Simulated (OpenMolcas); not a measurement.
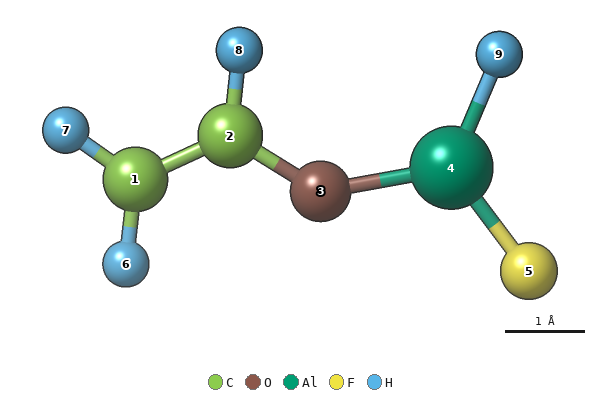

**Figure 1.** The structure (ball-and-stick view, seen on its broad side; atoms are numbered from 1 in the order of the input). Sticks mark near contacts. Bond lengths as drawn: Al–F 1.64 Å, Al–H 1.56 Å, Al–O 1.68 Å, C–C 1.32 Å, C–H 1.08 to 1.09 Å and C–O 1.35 Å.

**Run report: C2H4AlFO, excited-state calculation (part 1 of 4)**

C2H4AlFO, computed with CASSCF/ANO-S-VDZ (OpenMolcas 26.06).

The geometry comes from this level: PBE0-D4/def2-TZVP.

**The input**
```
&GATEWAY
 XBAS
 C.ANO-S-VDZ
 O.ANO-S-VDZ
 Al.ANO-S-VDZ
 F.ANO-S-VDZ
 H.ANO-S-VDZ
 End of Basis
 ZMAT
 C1
 C2 1 1.324911
 O3 2 1.346321 1 123.21145
 Al4 3 1.684004 2 137.83752 1 179.98354
 F5 4 1.640149 3 116.3582 2 -179.8195
 H6 1 1.082961 2 121.37221 3 -0.02513
 H7 1 1.081098 6 118.95886 2 179.96858
 H8 2 1.090132 1 121.06864 7 0.00608
 H9 4 1.564853 5 120.46966 3 179.89177
 End of ZMAT
 RICD

&SEWARD

&RASSCF
 FileOrb=$CurrDir/step2.RasOrb
 Spin=1
 Nactel=6 0 0
 Inactive=20
 Ras2=5
 CIRoot=3 3 1
 OrbListing=NoCore

&RASSI
 NrOfJobIphs=1 all
```

Run on 1 thread of AMD EPYC (Zen 3), 192 GiB of memory available, shared host.

Run as:
```bash
export MOLCAS_MEM=1860
pymolcas step13.inp > step13.log
```

**The program's output**
```
--- Start Module: gateway ---

                                              &GATEWAY

                       available to each process: 1.9 GB of memory, 1 thread

++    Symmetry information:
      ---------------------

                    Character Table for C1

                             E
                    a        1  x, y, xy, Rz, z, xz, Ry, yz, Rx, I
--

++    Basis set information:
      ----------------------

      Basis set label: C.ANO-S...3S2P.

      Electronic valence basis set:
      ------------------
      Associated Effective Charge   6.000000 au
      Associated Actual Charge      6.000000 au
      Nuclear Model: Point charge

      Shell  nPrim  nBasis  Cartesian Spherical Contaminant
         s      10       3        X
         p       6       2        X

      Basis set label: O.ANO-S...3S2P.

      Electronic valence basis set:
      ------------------
      Associated Effective Charge   8.000000 au
      Associated Actual Charge      8.000000 au
      Nuclear Model: Point charge

      Shell  nPrim  nBasis  Cartesian Spherical Contaminant
         s      10       3        X
         p       6       2        X

      Basis set label: AL.ANO-S...4S3P.

      Electronic valence basis set:
      ------------------
      Associated Effective Charge  13.000000 au
      Associated Actual Charge     13.000000 au
      Nuclear Model: Point charge

      Shell  nPrim  nBasis  Cartesian Spherical Contaminant
         s      13       4        X
         p      10       3        X

      Basis set label: F.ANO-S...3S2P.

      Electronic valence basis set:
      ------------------
      Associated Effective Charge   9.000000 au
      Associated Actual Charge      9.000000 au
      Nuclear Model: Point charge

      Shell  nPrim  nBasis  Cartesian Spherical Contaminant
         s      10       3        X
         p       6       2        X

      Basis set label: H.ANO-S...2S.

      Electronic valence basis set:
      ------------------
      Associated Effective Charge   1.000000 au
      Associated Actual Charge      1.000000 au
      Nuclear Model: Point charge

      Shell  nPrim  nBasis  Cartesian Spherical Contaminant
         s       7       2        X
--

++    Molecular structure info:
      -------------------------

                    ************************************************
                    **** Cartesian Coordinates / bohr, angstrom ****
                    ************************************************

     Center  Label                x              y              z                     x              y              z
        1      C1               0.000000       0.000000       0.000000              0.000000       0.000000       0.000000
        2      C2               0.000000       0.000000       2.503719              0.000000       0.000000       1.324911
        3      O3               2.128599       0.000000       3.897243              1.126406       0.000000       2.062332
        4      AL4              2.932162       0.000614       6.976424              1.551633       0.000325       3.691765
        5      F5               5.966832       0.009037       7.606653              3.157512       0.004782       4.025267
        6      H6               1.747308       0.000766      -1.065399              0.924636       0.000406      -0.563785
        7      H7              -1.775145       0.000202      -1.011249             -0.939366       0.000107      -0.535130
        8      H8              -1.764536       0.000013       3.566838             -0.933752       0.000007       1.887490
        9      H9               0.945745      -0.011159       9.167019              0.500467      -0.005905       4.850978

                    ***************************************
                    *    InterNuclear Distances / bohr    *
                    ***************************************

               1 C1            2 C2            3 O3            4 AL4           5 F5            6 H6
    1 C1       0.000000
    2 C2       2.503719        0.000000
    3 O3       4.440657        2.544178        0.000000
    4 AL4      7.567567        5.348146        3.182306        0.000000
    5 F5       9.667696        7.851312        5.337775        3.099432        0.000000
    6 H6       2.046500        3.973876        4.977268        8.128640        9.644114        0.000000
    7 H7       2.042979        3.937784        6.271563        9.271551       11.584754        3.522869
    8 H8       3.979437        2.060051        3.907130        5.803813        8.723201        5.812974
    9 H9       9.215682        6.730091        5.400909        2.957144        5.257991       10.263772

               7 H7            8 H8            9 H9
    7 H7       0.000000
    8 H8       4.578100        0.000000
    9 H9      10.535678        6.221557        0.000000

                    *******************************************
                    *    InterNuclear Distances / angstrom    *
                    *******************************************

               1 C1            2 C2            3 O3            4 AL4           5 F5            6 H6
    1 C1       0.000000
    2 C2       1.324911        0.000000
    3 O3       2.349894        1.346321        0.000000
    4 AL4      4.004584        2.830117        1.684004        0.000000
    5 F5       5.115924        4.154735        2.824629        1.640149        0.000000
    6 H6       1.082961        2.102884        2.633857        4.301491        5.103445        0.000000
    7 H7       1.081098        2.083785        3.318768        4.906294        6.130388        1.864222
    8 H8       2.105828        1.090132        2.067564        3.071246        4.616119        3.076093
    9 H9       4.876729        3.561411        2.858038        1.564853        2.782409        5.431354

               7 H7            8 H8            9 H9
    7 H7       0.000000
    8 H8       2.422626        0.000000
    9 H9       5.575241        3.292306        0.000000

                    **************************************
                    *    Valence Bond Angles / degree    *
                    **************************************
                          Atom centers                 Phi
                      2 C2       1 C1       6 H6       121.37
                      2 C2       1 C1       7 H7       119.67
                      6 H6       1 C1       7 H7       118.96
                      1 C1       2 C2       3 O3       123.21
                      1 C1       2 C2       8 H8       121.07
                      3 O3       2 C2       8 H8       115.72

           ***************************************************************
           *              Valence Dihedral Angles / degree               *
           ***************************************************************
                    Atom centers                       Phi1     Phi2     Theta
           6 H6       1 C1       2 C2       8 H8        121.37   121.07   179.97
           7 H7       1 C1       2 C2       8 H8        119.67   121.07     0.01
           3 O3       2 C2       1 C1       6 H6        123.21   121.37    -0.03
           3 O3       2 C2       1 C1       7 H7        123.21   119.67  -179.99
--

            Nuclear Potential Energy            201.72303142 au

--- Stop Module: gateway /rc=_RC_ALL_IS_WELL_ ---

--- Start Module: seward ---

                                              &SEWARD

                       available to each process: 1.9 GB of memory, 1 thread

               SEWARD will generate:
                  Multipole Moment integrals up to order  2
                  Kinetic Energy integrals
                  Nuclear Attraction integrals (point charge)
                  One-Electron Hamiltonian integrals
                  Velocity integrals
                  Orbital angular momentum around (  2.5073   0.0020   4.8427 )
                  Velocity quadrupole around (  2.5073   0.0020   4.8427 )
                  RI decomposed two-electron repulsion integrals stored Cholesky style
                   - acCD auxiliary basis
                   - CD Threshold:   1.00E-04

                   Integrals are discarded if absolute value <: 1.00E-14
                   Integral cutoff threshold is set to       <: 1.00E-16

            Nuclear Potential Energy            201.72303142 au

      Basis set specifications :
      Symmetry species         a
      Basis functions           57

--- Stop Module: seward /rc=_RC_ALL_IS_WELL_ ---
--- Module seward spent 1 second ---

--- Start Module: rasscf ---

                                              &RASSCF

                       available to each process: 1.9 GB of memory, 1 thread

      Header of the ONEINT file:
      --------------------------

      OrdInt status: non-squared

      Cartesian coordinates in angstrom:
      -----------------------------------------------------
      No.  Label        X            Y            Z
      -----------------------------------------------------
       1   C1         0.00000000   0.00000000   0.00000000
       2   C2         0.00000000   0.00000000   1.32491100
       3   O3         1.12640602   0.00000000   2.06233198
       4   AL4        1.55163330   0.00032473   3.69176474
       5   F5         3.15751151   0.00478201   4.02526746
       6   H6         0.92463570   0.00040555  -0.56378470
       7   H7        -0.93936618   0.00010672  -0.53512994
       8   H8        -0.93375221   0.00000700   1.88748952
       9   H9         0.50046664  -0.00590533   4.85097773
      -----------------------------------------------------
      Nuclear repulsion energy =  201.72303142

++    Wave function specifications:
      -----------------------------

      Number of closed shell electrons          40
      Number of electrons in active shells       6
      Max number of holes in RAS1 space          0
      Max nr of electrons in RAS3 space          0
      Number of inactive orbitals               20
      Number of active orbitals                  5
      Number of secondary orbitals              32
      Spin quantum number                      0.0
      State symmetry                             1
--

++    Orbital specifications:
      -----------------------

      Symmetry species                           1
                                                 a
      Frozen orbitals                            0
      Inactive orbitals                         20
      Active orbitals                            5
      RAS1 orbitals                              0
      RAS2 orbitals                              5
      RAS3 orbitals                              0
      Secondary orbitals                        32
      Deleted orbitals                           0
      Number of basis functions                 57
--

++    CI expansion specifications:
      ----------------------------

      Number of CSFs                            50
      Number of spin combinations               55
      Number of determinants                   100
      Number of root(s) required                 3
      Root chosen for geometry opt.              3
      CI roots used                              1     2     3
      weights                                0.333 0.333 0.333
      highest root included in the CI            3
      max. size of the explicit Hamiltonian     50
--

++    Optimization specifications:
      ----------------------------

      RASSCF algorithm: LK RI/DF
      Maximum number of macro iterations       200
      Maximum number of SX iterations          100
      Threshold for RASSCF energy            1.000E-08
      Threshold for max MO rotation          1.000E-01
      Threshold for max BLB element          1.000E-04
      Level shift parameter                  5.000E-01
      Make Quasi-Newton update
--

      The MO-coefficients are taken from the file:
      step2.RasOrb
      Title: RASSCF average (pseudo-natural) orbitals

      Total molecular charge    0.00

      ************************************************************************************************************************
      *                                            Wave function control section                                             *
      ************************************************************************************************************************

                                         RASSCF iterations: Energy and convergence statistics
                                         ----------------------------------------------------

          iter iter root      energy       change     param      element    value   shift minimum  type update hh:mm:ss
 Nr of preliminary CI iterations:   1
        1   1    4    0  -494.16223474    0.00E+00  -1.89E-05   24  43 1  5.42E-06   0.30   0.00    SX    NO    0:00:00
        2   1    4    0  -494.16223474   -7.74E-10  -1.56E-05   24  43 1  2.53E-06   0.30   0.00    SX    NO    0:00:00
        3   1    4    0  -494.16223474   -3.10E-10  -1.27E-05   21  41 1 -1.47E-06   0.30   0.00    SX    NO    0:00:00
        4   1    4    0  -494.16223474   -1.66E-10  -1.03E-05   21  41 1 -1.12E-06   0.30   0.00    SX    NO    0:00:00
      Convergence after  4 iterations
        5   1    4    0  -494.16223474   -9.83E-11  -1.03E-05   21  41 1 -8.70E-07   0.30   0.00    SX    NO    0:00:00

      ************************************************************************************************************************
                                                      Wave function printout:
                       occupation of active orbitals, and spin coupling of open shells (u,d: Spin up or down)
      ************************************************************************************************************************

      Note: transformation to natural orbitals
      has been made, which may change the order of the CSFs.

      printout of CI-coefficients larger than  0.05 for root  1
      energy=    -494.311925
      conf/sym  11111     Coeff  Weight
             1  22200  -0.95004 0.90257
             2  22ud0  -0.21547 0.04643
             6  22002   0.16387 0.02685
            15  u22d0   0.07954 0.00633
            18  u2dud  -0.06415 0.00412
            21  u2d02   0.08589 0.00738
            38  02202   0.05723 0.00328

      printout of CI-coefficients larger than  0.05 for root  2
      energy=    -494.105596
      conf/sym  11111     Coeff  Weight
             1  22200   0.22198 0.04927
             2  22ud0  -0.92784 0.86089
             4  22u0d   0.06223 0.00387
             5  220ud  -0.18663 0.03483
             6  22002  -0.05459 0.00298
            15  u22d0   0.05288 0.00280
            18  u2dud  -0.06660 0.00444
            19  u2udd   0.12359 0.01527
            36  022ud   0.10057 0.01011
            39  02ud2   0.09715 0.00944

      printout of CI-coefficients larger than  0.05 for root  3
      energy=    -494.069183
      conf/sym  11111     Coeff  Weight
             7  2u2d0   0.96007 0.92173
            10  2udud  -0.08280 0.00686
            11  2uudd   0.13066 0.01707
            14  2u0d2   0.15221 0.02317
            29  ud220   0.05982 0.00358
            33  udud2   0.06736 0.00454
            41  uu2dd   0.05254 0.00276
            43  uudd2  -0.11180 0.01250
            48  0u2d2  -0.05677 0.00322

      Natural orbitals and occupation numbers for root  1
      sym 1:   1.990052   1.999955   1.917591   0.008297   0.084106

      Natural orbitals and occupation numbers for root  2
      sym 1:   1.940503   1.999838   1.306816   0.692676   0.060166

      Natural orbitals and occupation numbers for root  3
      sym 1:   1.999593   0.997895   1.908368   1.002246   0.091897

      ************************************************************************************************************************
      *                                                    Final results                                                     *
      ************************************************************************************************************************

++    Final optimization conditions:
      ------------------------------

      Average CI energy                            -494.16223474
      RASSCF energy for state  3                   -494.06918323
      Super-CI energy                                -0.00000000
      RASSCF energy change                           -0.00000000
      Max change in MO coefficients              -2.071E-05
      Max non-diagonal density matrix element    -1.031E-05
      Maximum BLB matrix element                 -8.702E-07
      (orbital pair  21,  41 in symmetry   1)
      Norm of electronic gradient            2.005E-01
--

      Final state energy(ies):
      ------------------------

::    RASSCF root number  1 Total energy:   -494.31192468
::    RASSCF root number  2 Total energy:   -494.10559632
::    RASSCF root number  3 Total energy:   -494.06918323

++    Molecular orbitals:
      -------------------

      Pseudonatural active orbitals and approximate occupation numbers

      Molecular orbitals for symmetry species 1: a

      Orbital                 1         2         3         4         5         6         7         8         9        10
      Energy           -58.5553  -26.2182  -20.6786  -11.3853  -11.2966   -4.9731   -3.2896   -3.2868   -3.2854   -1.5324
      Occ. No.           2.0000    2.0000    2.0000    2.0000    2.0000    2.0000    2.0000    2.0000    2.0000    2.0000
```

Time and hardware: the OpenMolcas run behind this (9 atoms in its input) took 4.8 s of wall time on one thread of AMD EPYC 7R43 (Zen 3). The machine was shared, so the time is rough.
